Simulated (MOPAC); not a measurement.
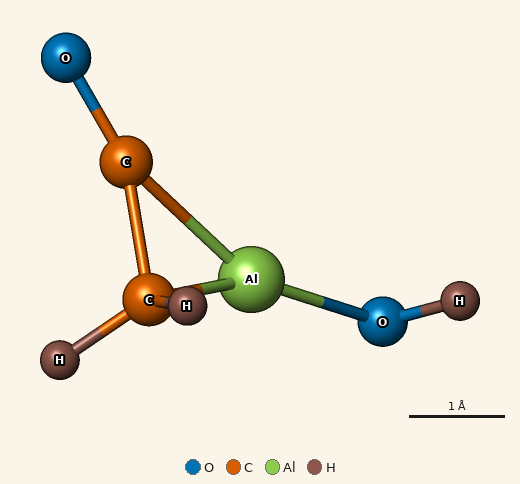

The starting structure (ball-and-stick view, seen at a tilt). Sticks mark near contacts. Bond lengths as drawn: Al–C 1.72 to 2.01 Å, Al–O 1.90 Å, C–C 1.53 Å, C–H 1.12 to 1.15 Å, C–O 1.27 Å and H–O 0.98 Å.

Run report: C$_{2}$H$_{3}$AlO$_{2}$, geometry relaxation (part 1 of 3)

The run: geometry relaxation of C$_{2}$H$_{3}$AlO$_{2}$, SMILES O=[C]1[CH2][Al]1[OH]. Method and program: MNDOD, closed shell, COSMO solvent methanol (MOPAC 23.2.5).

The geometry: force field.

### Input (run.mop)
```
MNDOD BFGS EPS=32.6 GNORM=1 CYCLES=200 THREADS=1 AUX(PRECISION=6)
C2H3AlO2, MNDOD
O=[C]1[CH2][Al]1[OH]
O      1.168900 1    -1.558500 1     1.806500 1
C      0.737200 1    -0.728100 1     0.944400 1
C      0.855100 1     0.599400 1     0.191300 1
Al    -0.490000 1    -0.177500 1    -0.552000 1
O     -1.992200 1    -0.368900 1    -1.701700 1
H      0.691900 1     1.485400 1     0.861500 1
H      1.835000 1     0.634000 1    -0.409500 1
H     -2.713800 1     0.057100 1    -1.196400 1
```

Machine: 1 thread of AMD EPYC (Zen 5), 64 GiB of memory available, shared host.

Command:
```bash
mopac run.mop
```

### Log
```
MOPAC v23.2.5
MNDOD CALCULATION RESULTS

 *  MNDOD      - The MNDOD Hamiltonian to be used
 *  EPS=32.6   - USE COSMO IMPLICIT SOLVATION MODEL
 *  BFGS       - USE THE BFGS GEOMETRY OPTIMIZER
 *  THREADS=1  - MULTI-THREADING NOT USED
 *  CYCLES=    - DO A MAXIMUM OF 200 STEPS
 *  GNORM      - EXIT WHEN GRADIENT NORM DROPS BELOW 1.000
 *  AUX        - OUTPUT AUXILIARY INFORMATION
MNDOD BFGS EPS=32.6 GNORM=1 CYCLES=200 THREADS=1 AUX(PRECISION=6)
 C2H3AlO2, MNDOD
 O=[C]1[CH2][Al]1[OH]
   ATOM   CHEMICAL          X               Y               Z
  NUMBER   SYMBOL      (ANGSTROMS)     (ANGSTROMS)     (ANGSTROMS)

     1       O          1.16890000  *  -1.55850000  *   1.80650000  *
     2       C          0.73720000  *  -0.72810000  *   0.94440000  *
     3       C          0.85510000  *   0.59940000  *   0.19130000  *
     4      Al         -0.49000000  *  -0.17750000  *  -0.55200000  *
     5       O         -1.99220000  *  -0.36890000  *  -1.70170000  *
     6       H          0.69190000  *   1.48540000  *   0.86150000  *
     7       H          1.83500000  *   0.63400000  *  -0.40950000  *
     8       H         -2.71380000  *   0.05710000  *  -1.19640000  *

          CARTESIAN COORDINATES

    NO.       ATOM           X           Y           Z

     1         O          1.1689     -1.5585      1.8065
     2         C          0.7372     -0.7281      0.9444
     3         C          0.8551      0.5994      0.1913
     4        Al         -0.4900     -0.1775     -0.5520
     5         O         -1.9922     -0.3689     -1.7017
     6         H          0.6919      1.4854      0.8615
     7         H          1.8350      0.6340     -0.4095
     8         H         -2.7138      0.0571     -1.1964

           Empirical Formula: C2 H3 O2 Al  =     8 atoms

      MOLECULAR POINT GROUP   :   C1

      RHF CALCULATION, NO. OF DOUBLY OCCUPIED LEVELS = 13

          Geometry optimization using BFGS
 CYCLE:     1 TIME:   0.008 TIME LEFT:  2.00D  GRAD.:    98.757 HEAT: -49.83848
 CYCLE:     2 TIME:   0.008 TIME LEFT:  2.00D  GRAD.:    98.446 HEAT: -53.22273
 CYCLE:     3 TIME:   0.000 TIME LEFT:  2.00D  GRAD.:    49.090 HEAT: -56.06192
 CYCLE:     4 TIME:   0.008 TIME LEFT:  2.00D  GRAD.:    42.362 HEAT: -57.65367
 CYCLE:     5 TIME:   0.008 TIME LEFT:  2.00D  GRAD.:    39.449 HEAT: -58.91652
 CYCLE:     6 TIME:   0.000 TIME LEFT:  2.00D  GRAD.:    47.455 HEAT: -59.96901
 CYCLE:     7 TIME:   0.008 TIME LEFT:  2.00D  GRAD.:    35.353 HEAT: -61.44139
 CYCLE:     8 TIME:   0.008 TIME LEFT:  2.00D  GRAD.:    22.036 HEAT: -61.92011
 CYCLE:     9 TIME:   0.008 TIME LEFT:  2.00D  GRAD.:    24.240 HEAT: -62.24054
 CYCLE:    10 TIME:   0.000 TIME LEFT:  2.00D  GRAD.:    11.209 HEAT: -62.39613
 CYCLE:    11 TIME:   0.008 TIME LEFT:  2.00D  GRAD.:     7.570 HEAT: -62.52372
 CYCLE:    12 TIME:   0.008 TIME LEFT:  2.00D  GRAD.:    29.611 HEAT: -62.68240
 CYCLE:    13 TIME:   0.016 TIME LEFT:  2.00D  GRAD.:    11.693 HEAT: -62.68362
 CYCLE:    14 TIME:   0.008 TIME LEFT:  2.00D  GRAD.:     8.426 HEAT: -62.83939
 CYCLE:    15 TIME:   0.008 TIME LEFT:  2.00D  GRAD.:     5.677 HEAT: -62.86507
 CYCLE:    16 TIME:   0.016 TIME LEFT:  2.00D  GRAD.:    18.176 HEAT: -62.87338
 CYCLE:    17 TIME:   0.008 TIME LEFT:  2.00D  GRAD.:     9.266 HEAT: -62.91931
 CYCLE:    18 TIME:   0.000 TIME LEFT:  2.00D  GRAD.:     5.150 HEAT: -62.93813
 CYCLE:    19 TIME:   0.008 TIME LEFT:  2.00D  GRAD.:     4.707 HEAT: -62.98429
 CYCLE:    20 TIME:   0.008 TIME LEFT:  2.00D  GRAD.:     4.757 HEAT: -63.01083
 CYCLE:    21 TIME:   0.000 TIME LEFT:  2.00D  GRAD.:     5.114 HEAT: -63.01691
 CYCLE:    22 TIME:   0.008 TIME LEFT:  2.00D  GRAD.:     6.871 HEAT: -63.10193
 CYCLE:    23 TIME:   0.008 TIME LEFT:  2.00D  GRAD.:     7.192 HEAT: -63.15437
 CYCLE:    24 TIME:   0.000 TIME LEFT:  2.00D  GRAD.:     7.792 HEAT: -63.22055
 CYCLE:    25 TIME:   0.008 TIME LEFT:  2.00D  GRAD.:     9.641 HEAT: -63.23917
 CYCLE:    26 TIME:   0.008 TIME LEFT:  2.00D  GRAD.:    16.471 HEAT: -63.33243
 CYCLE:    27 TIME:   0.008 TIME LEFT:  2.00D  GRAD.:    15.709 HEAT: -63.33386
 CYCLE:    28 TIME:   0.000 TIME LEFT:  2.00D  GRAD.:    12.467 HEAT: -63.40022
 CYCLE:    29 TIME:   0.008 TIME LEFT:  2.00D  GRAD.:     9.075 HEAT: -63.55958
 CYCLE:    30 TIME:   0.008 TIME LEFT:  2.00D  GRAD.:     9.032 HEAT: -63.60471
 CYCLE:    31 TIME:   0.008 TIME LEFT:  2.00D  GRAD.:    17.414 HEAT: -63.73647
 CYCLE:    32 TIME:   0.008 TIME LEFT:  2.00D  GRAD.:    12.602 HEAT: -63.82576
 CYCLE:    33 TIME:   0.000 TIME LEFT:  2.00D  GRAD.:    10.405 HEAT: -63.93022
 CYCLE:    34 TIME:   0.008 TIME LEFT:  2.00D  GRAD.:    18.291 HEAT: -64.08479
 CYCLE:    35 TIME:   0.008 TIME LEFT:  2.00D  GRAD.:     9.597 HEAT: -64.10914
 CYCLE:    36 TIME:   0.000 TIME LEFT:  2.00D  GRAD.:     8.886 HEAT: -64.12565
 CYCLE:    37 TIME:   0.008 TIME LEFT:  2.00D  GRAD.:    10.034 HEAT: -64.13307
 CYCLE:    38 TIME:   0.008 TIME LEFT:  2.00D  GRAD.:     8.877 HEAT: -64.13356
 CYCLE:    39 TIME:   0.008 TIME LEFT:  2.00D  GRAD.:     8.931 HEAT: -64.13358
 CYCLE:    40 TIME:   0.008 TIME LEFT:  2.00D  GRAD.:     9.077 HEAT: -64.13365
 CYCLE:    41 TIME:   0.016 TIME LEFT:  2.00D  GRAD.:     9.236 HEAT: -64.13529
 CYCLE:    42 TIME:   0.008 TIME LEFT:  2.00D  GRAD.:     9.251 HEAT: -64.13531
 CYCLE:    43 TIME:   0.000 TIME LEFT:  2.00D  GRAD.:     8.756 HEAT: -64.13731
 CYCLE:    44 TIME:   0.023 TIME LEFT:  2.00D  GRAD.:     8.608 HEAT: -64.14477
 CYCLE:    45 TIME:   0.008 TIME LEFT:  2.00D  GRAD.:     8.624 HEAT: -64.14496
 CYCLE:    46 TIME:   0.008 TIME LEFT:  2.00D  GRAD.:     8.631 HEAT: -64.14510
 CYCLE:    47 TIME:   0.008 TIME LEFT:  2.00D  GRAD.:     8.636 HEAT: -64.14521
 CYCLE:    48 TIME:   0.008 TIME LEFT:  2.00D  GRAD.:     8.642 HEAT: -64.14528
 CYCLE:    49 TIME:   0.000 TIME LEFT:  2.00D  GRAD.:     8.642 HEAT: -64.14544
 CYCLE:    50 TIME:   0.008 TIME LEFT:  2.00D  GRAD.:     9.077 HEAT: -64.15177
 CYCLE:    51 TIME:   0.008 TIME LEFT:  2.00D  GRAD.:     9.080 HEAT: -64.15178
 CYCLE:    52 TIME:   0.031 TIME LEFT:  2.00D  GRAD.:     9.089 HEAT: -64.15178

                    NO POINT LOWER IN ENERGY THAN THE STARTING POINT
                    COULD BE FOUND IN THE LINE MINIMIZATION
 CYCLE:    53 TIME:   0.008 TIME LEFT:  2.00D  GRAD.:     9.094 HEAT: -64.15178
 CYCLE:    54 TIME:   0.008 TIME LEFT:  2.00D  GRAD.:     9.476 HEAT: -64.23667
 CYCLE:    55 TIME:   0.008 TIME LEFT:  2.00D  GRAD.:    19.513 HEAT: -64.32040
 CYCLE:    56 TIME:   0.008 TIME LEFT:  2.00D  GRAD.:    13.507 HEAT: -64.36409
 CYCLE:    57 TIME:   0.008 TIME LEFT:  2.00D  GRAD.:    11.862 HEAT: -64.45970
 CYCLE:    58 TIME:   0.008 TIME LEFT:  2.00D  GRAD.:     9.956 HEAT: -64.57490
 CYCLE:    59 TIME:   0.000 TIME LEFT:  2.00D  GRAD.:    14.622 HEAT: -64.75584
 CYCLE:    60 TIME:   0.008 TIME LEFT:  2.00D  GRAD.:    14.919 HEAT: -64.87026
 CYCLE:    61 TIME:   0.008 TIME LEFT:  2.00D  GRAD.:    11.400 HEAT: -64.93399
 CYCLE:    62 TIME:   0.008 TIME LEFT:  2.00D  GRAD.:     5.895 HEAT: -65.02680
 CYCLE:    63 TIME:   0.000 TIME LEFT:  2.00D  GRAD.:     8.497 HEAT: -65.09520
 CYCLE:    64 TIME:   0.008 TIME LEFT:  2.00D  GRAD.:    10.798 HEAT: -65.11692
 CYCLE:    65 TIME:   0.008 TIME LEFT:  2.00D  GRAD.:     4.194 HEAT: -65.12277
 CYCLE:    66 TIME:   0.000 TIME LEFT:  2.00D  GRAD.:     5.479 HEAT: -65.14124
 CYCLE:    67 TIME:   0.008 TIME LEFT:  2.00D  GRAD.:     3.598 HEAT: -65.14936
 CYCLE:    68 TIME:   0.008 TIME LEFT:  2.00D  GRAD.:     2.929 HEAT: -65.15117
 CYCLE:    69 TIME:   0.008 TIME LEFT:  2.00D  GRAD.:     2.059 HEAT: -65.17748
 CYCLE:    70 TIME:   0.000 TIME LEFT:  2.00D  GRAD.:     2.110 HEAT: -65.18327
 CYCLE:    71 TIME:   0.008 TIME LEFT:  2.00D  GRAD.:    13.218 HEAT: -65.19245

                    NO POINT LOWER IN ENERGY THAN THE STARTING POINT
                    COULD BE FOUND IN THE LINE MINIMIZATION
 CYCLE:    72 TIME:   0.023 TIME LEFT:  2.00D  GRAD.:     2.113 HEAT: -65.19245
 CYCLE:    73 TIME:   0.016 TIME LEFT:  2.00D  GRAD.:     1.532 HEAT: -65.19246
 CYCLE:    74 TIME:   0.008 TIME LEFT:  2.00D  GRAD.:     3.226 HEAT: -65.19408
 CYCLE:    75 TIME:   0.000 TIME LEFT:  2.00D  GRAD.:     2.175 HEAT: -65.19583
 CYCLE:    76 TIME:   0.008 TIME LEFT:  2.00D  GRAD.:     1.299 HEAT: -65.19598
 TEST ON GRADIENT SATISFIED
PETERS TEST SATISFIED

 -------------------------------------------------------------------------------
 MNDOD BFGS EPS=32.6 GNORM=1 CYCLES=200 THREADS=1 AUX(PRECISION=6)
 C2H3AlO2, MNDOD
 O=[C]1[CH2][Al]1[OH]

     PETERS TEST WAS SATISFIED IN BFGS OPTIMIZATION
     SCF FIELD WAS ACHIEVED

                              MNDOD CALCULATION

          FINAL HEAT OF FORMATION =        -65.19604 KCAL/MOL =    -272.78025 KJ/MOL
          VAN DER WAALS AREA      =        118.83 SQUARE ANGSTROMS

          DIELECTRIC ENERGY       =         -0.59923 EV
          COSMO AREA              =        118.83 SQUARE ANGSTROMS
          COSMO VOLUME            =        105.79 CUBIC ANGSTROMS

          GRADIENT NORM           =          0.68615          =       0.24259 PER ATOM
          IONIZATION POTENTIAL    =          8.658632 EV
          HOMO LUMO ENERGIES (EV) =         -8.659  0.212
          NO. OF FILLED LEVELS    =         13
          MOLECULAR WEIGHT        =         86.0260         POINT GROUP:  Cs

          MOLECULAR DIMENSIONS (Angstroms)

            Atom       Atom       Distance
            H     8    O     1     5.27185
            H     8    H     7     2.82318
            O     1    H     6     1.71113

          SCF CALCULATIONS        =        161

          WALL-CLOCK TIME         =      0.570 SECONDS
          COMPUTATION TIME        =      0.501 SECONDS

   ATOM   CHEMICAL          X               Y               Z
  NUMBER   SYMBOL      (ANGSTROMS)     (ANGSTROMS)     (ANGSTROMS)

     1       O          1.16169112  *  -1.46627591  *   1.76461284  *
     2       C          0.59734281  *  -0.79135018  *   0.91043361  *
     3       C          1.04250800  *   0.59365256  *   0.29226406  *
     4      Al         -0.64926545  *  -0.04960572  *  -0.43507325  *
     5       O         -2.03702905  *   0.02972221  *  -1.42490724  *
     6       H          1.08491678  *   1.44957231  *   0.99615330  *
     7       H          1.97085411  *   0.57535524  *  -0.31502455  *
     8       H         -2.79307219  *  -0.51210714  *  -1.58827493  *

                             CARTESIAN COORDINATES

   1    O        1.161691116    -1.466275910     1.764612844
   2    C        0.597342812    -0.791350177     0.910433610
   3    C        1.042508004     0.593652565     0.292264057
   4   Al       -0.649265450    -0.049605721    -0.435073250
   5    O       -2.037029046     0.029722213    -1.424907240
   6    H        1.084916778     1.449572311     0.996153302
   7    H        1.970854108     0.575355239    -0.315024546
   8    H       -2.793072189    -0.512107140    -1.588274932

           Empirical Formula: C2 H3 O2 Al  =     8 atoms

      MOLECULAR POINT GROUP   :   Cs

                  EIGENVALUES
 -42.53424 -40.21181 -31.66498 -20.53979 -18.83234 -15.81414 -14.72933 -14.50673
 -13.69271 -13.41212 -12.89843 -10.30777  -8.65863   0.21210   1.14031   1.67034
   1.78801   4.05613   4.35443   4.63117   5.56708   6.79398   7.88836  12.91576
  12.99313  14.34884  15.64545  16.22808

              NET ATOMIC CHARGES AND DIPOLE CONTRIBUTIONS

  ATOM NO.   TYPE          CHARGE      No. of ELECS.   s-Pop       p-Pop       d-Pop
    1          O          -0.380727        6.3807     1.87463     4.50610
    2          C           0.006278        3.9937     1.36367     2.63006
    3          C          -0.313180        4.3132     1.27730     3.03588
    4         Al           0.730611        2.2694     0.71348     1.22635     0.32956
    5          O          -0.410523        6.4105     1.71302     4.69750
    6          H           0.041767        0.9582     0.95823
    7          H           0.041801        0.9582     0.95820
    8          H           0.283973        0.7160     0.71603
 DIPOLE           X         Y         Z       TOTAL
 POINT-CHG.    -5.132     1.240    -4.386     6.864
 HYBRID         0.264    -0.026     0.183     0.322
 SUM           -4.869     1.213    -4.203     6.545

          ATOMIC ORBITAL ELECTRON POPULATIONS

     Atom    s        px        py        pz      x^2-y^2     xz        z^2       yz        xy
    1  O   1.87463   1.63341   1.57119   1.30150
    2  C   1.36367   1.01659   0.83298   0.78049
    3  C   1.27730   1.05862   0.95295   1.02432
    4 Al   0.71348   0.46449   0.44487   0.31699   0.05707   0.07806   0.06396   0.04894   0.08153
    5  O   1.71302   1.36794   1.62941   1.70015
    6  H   0.95823
    7  H   0.95820
    8  H   0.71603

 *                    *
 * JOB ENDED NORMALLY *
 *                    *

 TOTAL JOB TIME:             0.58 SECONDS

 == MOPAC DONE ==
```

### Trajectory as extended XYZ (Å, eV, eV/Å), 57 of the 76 frames kept, from step=0 to step=75
```
8
Properties=species:S:1:pos:R:3:forces:R:3 step=0 energy=-2.16120
O     1.1587   -1.5317    1.7878    0.2039   1.5523  -0.5092
C     0.6856   -0.7531    0.9562   -1.0753  -1.6165  -0.6760
C     0.9001    0.6270    0.2656    1.7560  -0.4281  -0.7584
Al   -0.5370   -0.2424   -0.5935   -0.4031  -0.8190   0.0953
O    -1.9305   -0.3463   -1.6623   -0.5770   0.5605   1.1648
H     0.7523    1.5071    0.8519   -0.0369   1.3420   1.0850
H     1.8221    0.7400   -0.3755   -0.0180  -0.1049   0.6312
H    -2.7095    0.0407   -1.2232    0.1503  -0.4862  -1.0328
8
Properties=species:S:1:pos:R:3:forces:R:3 step=1 energy=-2.30796
O     1.1620   -1.5126    1.7804   -0.1340   1.3752  -0.5999
C     0.6280   -0.7688    0.9526   -0.1307  -0.8316  -0.6033
C     0.9319    0.6289    0.2562   -1.2840   0.5669   1.6154
Al   -0.5557   -0.2856   -0.6044    1.0099   0.0520   1.1019
O    -1.9324   -0.3268   -1.6313    0.4693  -0.3846  -0.3693
H     0.7668    1.5633    0.9047    0.1897  -1.1721  -0.6715
H     1.8205    0.7520   -0.3283    1.5858   0.0267  -0.3567
H    -2.7091    0.0235   -1.2580   -1.7059   0.3674  -0.1166
8
Properties=species:S:1:pos:R:3:forces:R:3 step=3 energy=-2.50010
O     1.1607   -1.4858    1.7707    0.3353   0.1984   0.4363
C     0.5997   -0.7841    0.9437   -0.1305   0.0752  -0.8237
C     0.9324    0.6343    0.3009    0.0063  -0.7400  -0.4699
Al   -0.5440   -0.2949   -0.5787    0.0805   0.2999   0.2996
O    -1.9262   -0.3297   -1.6234   -0.5425   0.1934   0.4256
H     0.8028    1.5364    0.9043   -0.0217   0.2742   0.3944
H     1.8681    0.6998   -0.2925    0.3026  -0.0421   0.3362
H    -2.7515    0.0270   -1.2891   -0.0300  -0.2590  -0.5985
8
Properties=species:S:1:pos:R:3:forces:R:3 step=4 energy=-2.55486
O     1.1657   -1.4682    1.7683    0.0575   0.1464   0.2437
C     0.5774   -0.7931    0.9337    0.4950  -0.0441  -0.1021
C     0.9359    0.6304    0.3121    0.3150  -0.7390  -0.6686
Al   -0.5411   -0.2964   -0.5638   -0.6111   0.4531  -0.3280
O    -1.9371   -0.3254   -1.6092    0.0385   0.0511   0.4487
H     0.8262    1.5301    0.9206   -0.0816   0.3015   0.3976
H     1.9027    0.6732   -0.2499   -0.0605  -0.0295   0.3903
H    -2.7764    0.0207   -1.3238   -0.1528  -0.1394  -0.3815
8
Properties=species:S:1:pos:R:3:forces:R:3 step=5 energy=-2.60050
O     1.1699   -1.4494    1.7668    0.4785  -0.5194   0.9136
C     0.5784   -0.8025    0.9242    0.0626   0.4405  -0.5061
C     0.9401    0.6202    0.3097    0.5703  -0.0580  -0.1365
Al   -0.5448   -0.2861   -0.5546   -0.7238   0.4536  -0.4773
O    -1.9364   -0.3228   -1.5901   -0.5122   0.2182   0.4304
H     0.8409    1.5262    0.9460   -0.0869  -0.2468  -0.0442
H     1.9400    0.6505   -0.1952   -0.2395   0.0314   0.2239
H    -2.8072    0.0139   -1.3643    0.4510  -0.3194  -0.4037
8
Properties=species:S:1:pos:R:3:forces:R:3 step=7 energy=-2.68511
O     1.1937   -1.4295    1.7818   -0.2099   0.0211  -0.1405
C     0.5979   -0.8114    0.9024    0.2924  -0.2444   0.4639
C     0.9607    0.6029    0.3067    0.2147   0.1627   0.2781
Al   -0.5702   -0.2317   -0.5582   -0.0188   0.2098  -0.0211
O    -1.9575   -0.3126   -1.5439   -0.3325   0.0216  -0.0463
H     0.8194    1.4856    0.9744   -0.0726  -0.1702  -0.0825
H     1.9899    0.6500   -0.0922    0.0820   0.1017  -0.2890
H    -2.8519   -0.0139   -1.4555    0.0448  -0.1024  -0.1626
8
Properties=species:S:1:pos:R:3:forces:R:3 step=8 energy=-2.69901
O     1.1923   -1.4336    1.7841    0.2526  -0.3216   0.4247
C     0.6153   -0.8110    0.9059   -0.3524   0.1787  -0.3604
C     0.9669    0.6033    0.3107    0.0488   0.1899   0.0648
Al   -0.5752   -0.2182   -0.5645    0.3788   0.1072   0.3109
O    -1.9616   -0.3134   -1.5428   -0.1461  -0.0601  -0.1236
H     0.7882    1.4814    0.9736    0.0446  -0.1290  -0.0087
H     1.9843    0.6857   -0.1141    0.0324   0.0496  -0.1510
H    -2.8514   -0.0174   -1.4610   -0.2588  -0.0147  -0.1567
```
